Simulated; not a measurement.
# AlClFH3O: what the fields show

Input

```
crystal:
  periodic: [false, false, false]
  atoms:
    - { symbol: Al, position_ang: [0.125006, -0.61767, -0.465973] }
    - { symbol: F, position_ang: [0.109466, -0.144491, 2.373081] }
    - { symbol: Cl, position_ang: [1.802276, 0.396397, -1.197648] }
    - { symbol: O, position_ang: [-1.387521, -0.141114, -1.039837] }
    - { symbol: H, position_ang: [-2.253972, -0.465998, -0.785143] }
    - { symbol: H, position_ang: [0.333916, -1.862523, 0.46489] }
    - { symbol: H, position_ang: [0.293429, -1.021001, 2.125331] }
basis:
  gaussian: { orbitals: def2-SVP }
hamiltonian:
  xc: r2scan
relax:
  f_tol: 0.03
  max_steps: 50
output:
  orbitals: {}
```

Launched as:

```sh
dft run input.yaml --threads 2 --pin off --max-ram 3072MiB --backend cpu --events-out ev --progress --plain --runs-dir out
```

The fields are those of the run's last geometry, not of the input's.

Computed with RKS r2SCAN/def2-SVP.

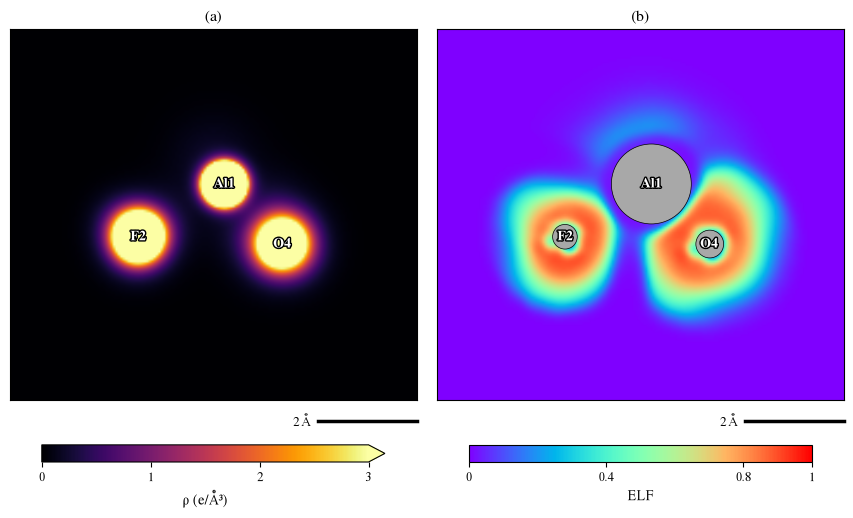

Figure 1. (a) electron density; (b) ELF on the plane of atoms F2, Al1 and O4. Grey discs cover the atomic cores in the ELF map.

Describe what can be read from this map.

Answer. The plane passes through Al, F and O nuclei.
Al–O (1.70 Å): the density is about 0.83 e/Å³ at the midpoint; the ELF peaks at about 0.85 in the valence shell of O, 0.6 Å from its nucleus, and is about 0.35 at the midpoint.
Al–F (2.05 Å): the density is about 0.29 e/Å³ at the midpoint; the ELF peaks at about 0.90 in the valence shell of F, 0.5 Å from its nucleus, and is about 0.30 at the midpoint.
The ELF also peaks beside F2, away from the bonds: lone-pair regions.

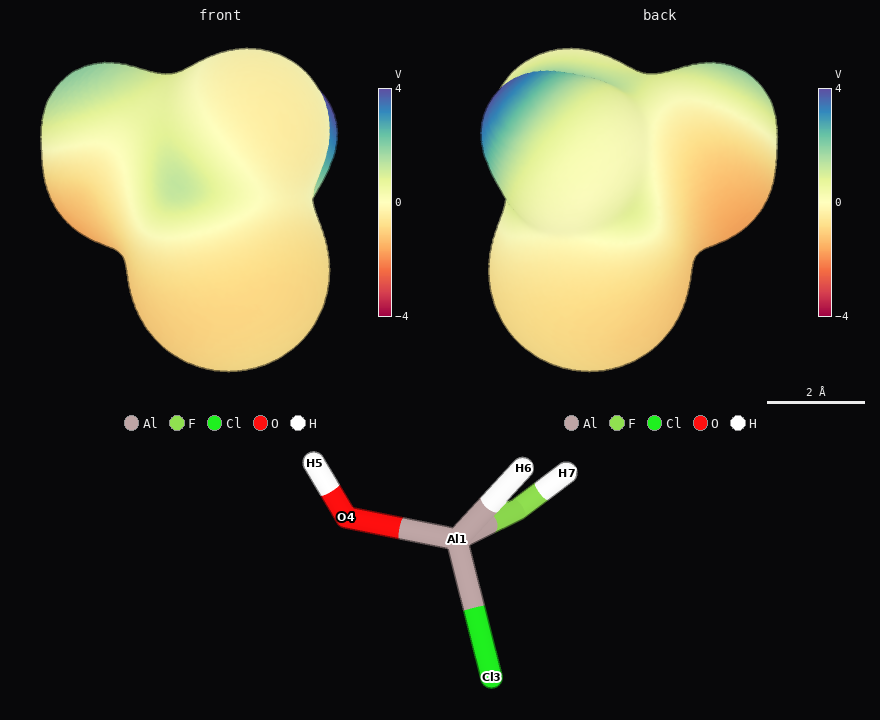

Figure 2. The electrostatic potential painted on the density surface at 0.001 e/bohr³, seen from the front and from behind; red is negative and blue positive. The bare structure is drawn below in the same view.

Where is the surface potential most negative and most positive?

Answer. The most negative region (about −1.6 V) lies over O4, the most positive (about +3.9 V) over H7. O4 is a likely acceptor of a hydrogen bond.

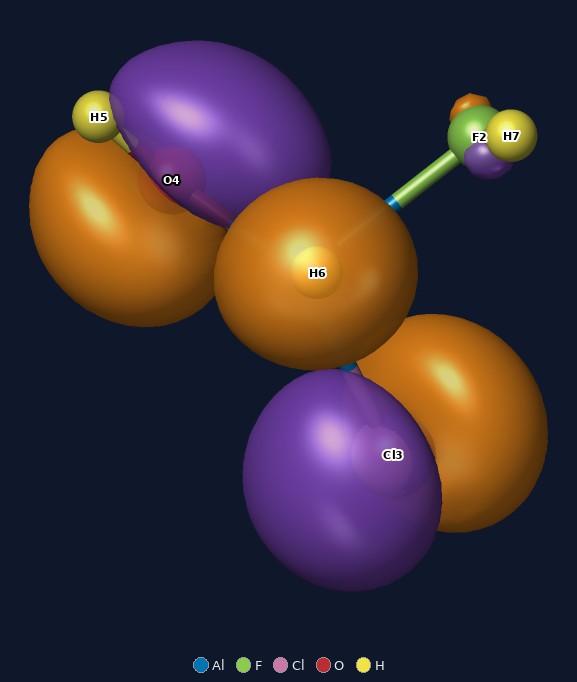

Figure 3. The HOMO−1 at ±0.1 Å⁻³ᐟ² (orange and purple are the two phases), seen at a tilt.

What is the character of this orbital?

Answer. It lies mainly on O4 (about 45 %), Cl3 (about 30 %) and H6 (about 10 %); largely a combination of lone pairs on O4 and Cl3. Its energy is −7.30 eV.

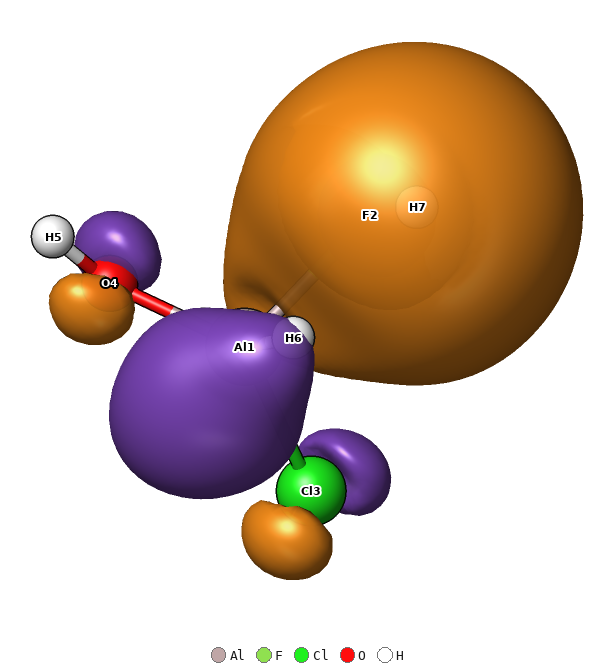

Figure 4. The LUMO at ±0.08 Å⁻³ᐟ² (orange and purple are the two phases), seen at a tilt.

What is the character of this orbital?

Answer. It lies mainly on H7 (about 45 %), F2 (about 25 %) and Al1 (about 20 %). Its energy is −0.49 eV.

Timing: a run of the r2SCAN/def2-SVP relaxation behind this (7 atoms in its input) took 45 s (wall time) on 2 threads of Arm Neoverse V1, with a peak memory of 0.16 GiB. The host was shared, so the time is rough. The program was a development build.
